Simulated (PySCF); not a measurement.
## SiH3Br2 (charge −1): geometry relaxation

The run: geometry relaxation of SiH3Br2, charge −1. Method and program: PBE0-D3(BJ)/ma-def2-SVP geometry optimisation, gas phase (PySCF 2.14.0).

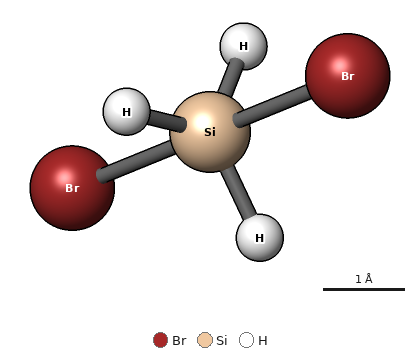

*The structure as given in the input (ball-and-stick view, seen at a tilt).*

Bond lengths as drawn: Br–Si 2.45 Å and H–Si 1.45 Å.

**The input**
```
{"job": {"xc": "PBE0", "basis": "ma-def2-SVP", "d3": "d3bj", "grid": 1, "kind": "geom"}, "charge": -1, "multiplicity": 1}
Br    -2.323743     0.628898     0.454729
Si     0.057088     0.168620     0.139154
Br     2.439498    -0.292285    -0.176796
H     -0.011639    -0.879811     1.142230
H     -0.189452    -0.144015    -1.257862
H      0.374097     1.530355     0.532634
```

The first line tells a small driver script what to run in PySCF; the rest is the geometry in Å.

Machine: 1 CPU thread, shared host.

Command:
```bash
OMP_NUM_THREADS=1 python <driver script> task.json out
```

**The program's output**
```
step   0  E = -5438.32979638  max force = 0.012851
step   1  E = -5438.33291331  max force = 0.001046
step   2  E = -5438.33293776  max force = 0.000310
step   3  E = -5438.33293934  max force = 0.000330
optimisation converged
```

**Trajectory as extended XYZ (Å, eV, eV/Å), 4 frames, from step=0 to step=3**
```
6
Properties=species:S:1:pos:R:3:forces:R:3 step=0 energy=-147984.49139
Br   -2.3237    0.6289    0.4547   -0.6608   0.1095   0.0928
Si    0.0571    0.1686    0.1391    0.0057  -0.0017  -0.0030
Br    2.4395   -0.2923   -0.1768    0.6527  -0.1085  -0.0919
H    -0.0116   -0.8798    1.1422   -0.0309  -0.4611   0.4409
H    -0.1895   -0.1440   -1.2579   -0.1045  -0.1404  -0.6138
H     0.3741    1.5304    0.5326    0.1378   0.6021   0.1750
6
Properties=species:S:1:pos:R:3:forces:R:3 step=1 energy=-147984.57621
Br   -2.4269    0.5986    0.4788    0.0536  -0.0186  -0.0067
Si    0.0576    0.1687    0.1391    0.0006  -0.0016   0.0003
Br    2.5422   -0.2611   -0.2012   -0.0538   0.0188   0.0066
H     0.0090   -0.9031    1.1588    0.0060  -0.0224   0.0201
H    -0.1931   -0.1521   -1.2840   -0.0040  -0.0067  -0.0293
H     0.3575    1.5608    0.5427   -0.0025   0.0305   0.0089
6
Properties=species:S:1:pos:R:3:forces:R:3 step=2 energy=-147984.57687
Br   -2.4244    0.5642    0.4809    0.0160  -0.0092  -0.0034
Si    0.0577    0.1686    0.1391    0.0002   0.0001  -0.0001
Br    2.5396   -0.2269   -0.2034   -0.0156   0.0091   0.0035
H     0.0242   -0.9065    1.1589    0.0069   0.0022  -0.0037
H    -0.1908   -0.1537   -1.2862    0.0018   0.0003   0.0041
H     0.3399    1.5660    0.5448   -0.0092  -0.0024  -0.0003
6
Properties=species:S:1:pos:R:3:forces:R:3 step=3 energy=-147984.57692
Br   -2.4272    0.5012    0.4773   -0.0166   0.0025  -0.0005
Si    0.0578    0.1686    0.1391   -0.0004   0.0002  -0.0002
Br    2.5425   -0.1640   -0.1995    0.0170  -0.0027   0.0006
H     0.0506   -0.9096    1.1572    0.0037   0.0099  -0.0099
H    -0.1813   -0.1573   -1.2878    0.0048   0.0024   0.0133
H     0.3039    1.5727    0.5478   -0.0085  -0.0124  -0.0034
```

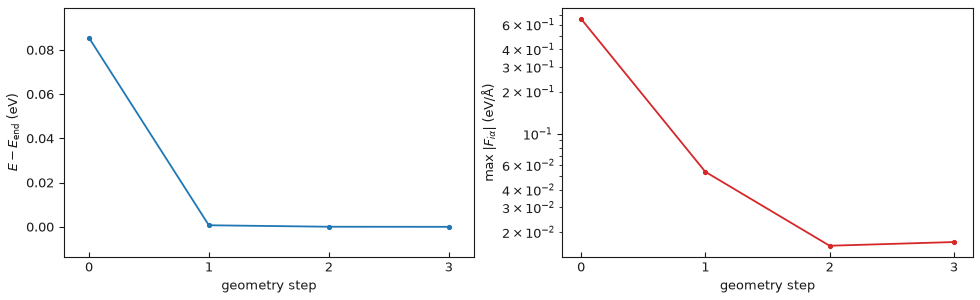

*Progress of the relaxation, step by step (steps are counted from 0).*

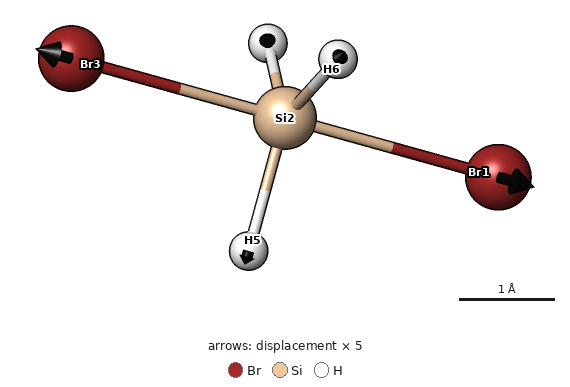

*The starting structure with the displacements as black arrows, magnified 5 times (ball-and-stick view, seen at a tilt). The two geometries are laid on each other by the best rigid fit.*

Br1 moves most after the best rigid fit: 0.084 Å. By element the largest moves are Br 0.084 Å, H 0.031 Å, Si 0.001 Å. Among the contacts that change: Br1–Si2 2.445 → 2.530 Å, Si2–H4 1.453 → 1.483 Å. The energy falls by 0.086 eV in 3 geometry steps. Largest force component: 0.66 eV/Å at the start, 0.017 eV/Å at the end. (Atoms are counted from 1 in the order of the input.)

**Summary**

| quantity | value |
| --- | --- |
| outcome | converged |
| total energy | −5438.332939 hartree |
| point group | D3h |
| wall time | 17 s |
| peak memory | 0.43 GiB |

Hardware: one thread of Arm Neoverse V2. The machine was shared with other jobs.
